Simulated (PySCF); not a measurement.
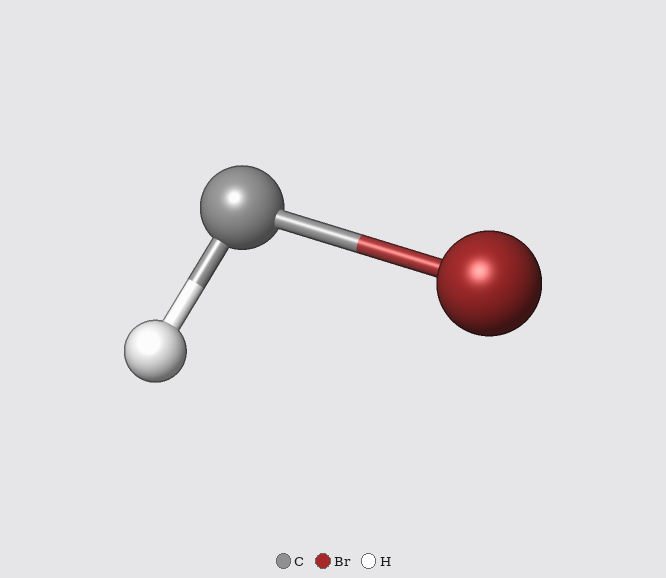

The geometry was computed by an optimisation with PBE0-D3(BJ)/def2-SVP. No frequency run is at hand to confirm it as a minimum.

**Count the atoms of each element.**

CHBr, 3 atoms: 1 carbon, 1 hydrogen and 1 bromine.

**How many bonds of each kind are drawn?**

1 C–Br, 1 C–H.

More results for the same structure follow; atom numbers are the same in all pictures, views and colours differ.

### Geometry

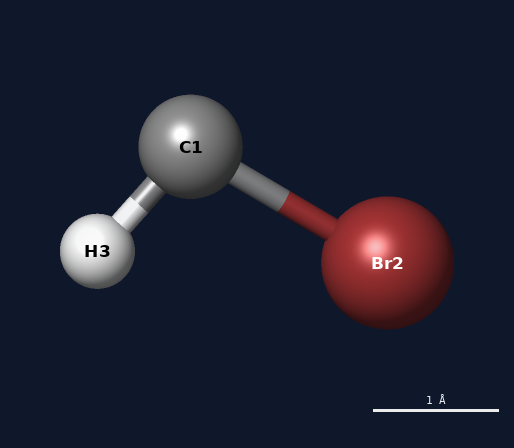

The atoms are numbered. No frequency run is at hand to confirm it as a minimum.

**How are the neighbours of atom 1 arranged?**

C1 has 2 neighbours (Br2 at 1.85, H3 at 1.12 Å); the arrangement is bent.

### NMR shielding

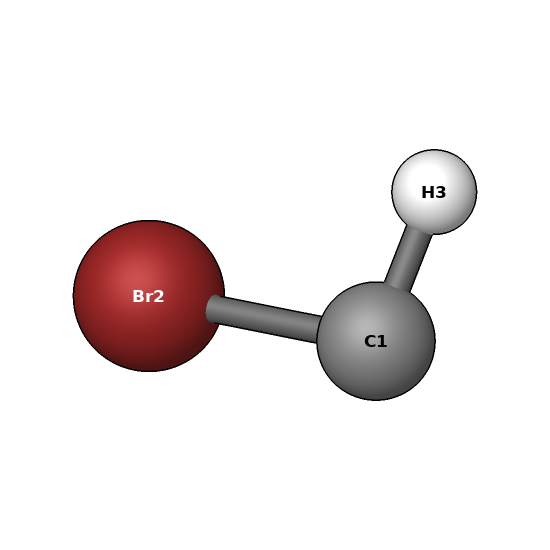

No frequency run is at hand to confirm it as a minimum. Level of theory: GIAO PBE0/pcSseg-1 NMR shielding, non-relativistic, IEF-PCM chloroform (PySCF 2.14.0). Principal shieldings σ11 ≤ σ22 ≤ σ33, span Ω = σ33 − σ11, skew κ = 3(σiso − σ22)/Ω.

Give the shielding tensors of the C atoms.

```csv
atom,σ11,σ22,σ33,σiso,Ω,κ
C1,−2224.6,−317.1,176.2,−788.5,2400.8,−0.59
```

Shieldings and span in ppm.

### Polarisability

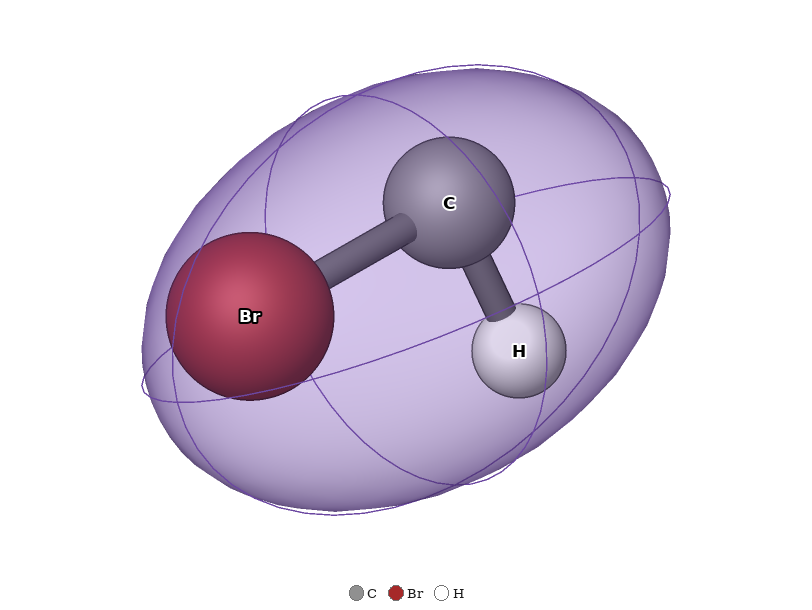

The ellipsoid shows the static dipole polarisability: its half-axes are proportional to the principal values. No frequency run is at hand to confirm it as a minimum. Level of theory: CAM-B3LYP/def2-SVPD (PySCF 2.14.0).

**How large and how anisotropic is the polarisability?**

Principal values 28.0, 30.1, 48.0 bohr³; mean 35.3 bohr³ (5.24 Å³); anisotropy 19.0 bohr³, so the longest axis is 1.71 times the shortest.

### Quadrupole coupling

No frequency run is at hand to confirm it as a minimum. Electric field gradients from the ground-state density, PBE0/pcSseg-1 in chloroform (IEF-PCM) (PySCF 2.14.0), non-relativistic apart from any core potentials.

Give the largest field-gradient component, the quadrupole coupling constant and the asymmetry for 79Br at Br2 (Q = 313 mb), 2H at H3 (Q = 2.86 mb).

| atom | V_zz (a.u.) | e²qQ/h (MHz) | η |
| --- | --- | --- | --- |
| Br2 | −5.606 | −412.3 | 0.70 |
| H3 | 0.244 | 0.164 | 0.13 |

Wall-clock times with 3 atoms in the input: TDDFT CAM-B3LYP/def2-SVPD, 3 s; PBE0/pcSseg-1 NMR shielding, 3.5 s; PBE0-D3(BJ)/def2-SVP geometry optimisation, 3.7 s. They ran on one thread (processor not recorded). Each time covers all that its run computed.
